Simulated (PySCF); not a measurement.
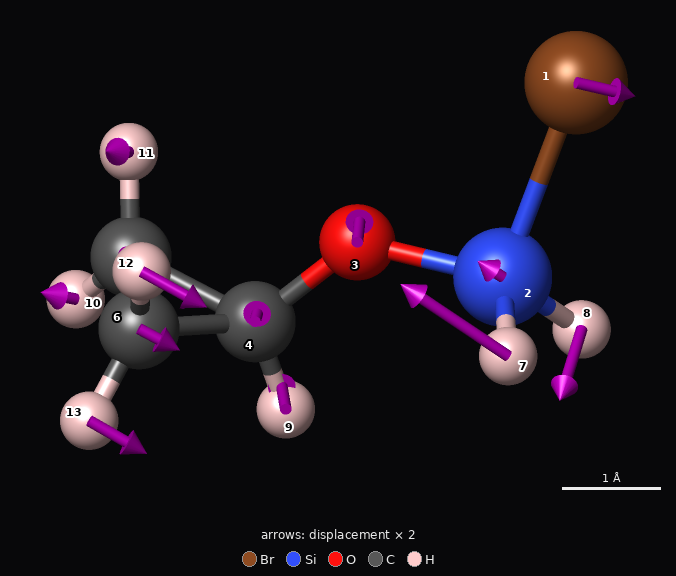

This is a relaxation of C3H7BrOSi. The starting structure is drawn; purple arrows show the displacements, magnified 2 times. The two geometries are superimposed by the best rigid fit.

A ball-and-stick model, seen at a tilt.

The start comes from GFN2-xTB.

These are results of PySCF, PBE0-D3(BJ)/def2-SVP geometry optimisation, gas phase, not measurements. 

Question: Atoms of which element are displaced furthest, and by how much?

Answer: Hydrogen: up to 0.70 Å, against 0.36 Å for oxygen.

Question: What did the optimiser do to the structure, and how much energy did it gain?

Answer: An H atom moves most after the best rigid fit: 0.70 Å. By element the largest moves are H 0.70 Å, O 0.36 Å, Br 0.35 Å, C 0.24 Å, Si 0.17 Å. Near-neighbour distances that change, for instance: O–Si 1.606 → 1.660 Å, H–Si 1.455 → 1.489 Å, Br–Si 2.190 → 2.210 Å, C–H 1.079 → 1.093 Å. Among the angles between lasting bonds that change: Si–O–C 130.9° → 122.6°, Br–Si–O 100.5° → 106.4°, O–Si–H 113.7° → 111.3°. Among other motions, torsion angles change about C–O by about 35°. The energy falls by 0.172 eV in 13 geometry steps. Largest force component: 1.4 eV/Å at the start, 0.014 eV/Å at the end. The run took of the order of 2.2 core-minutes on a shared host.
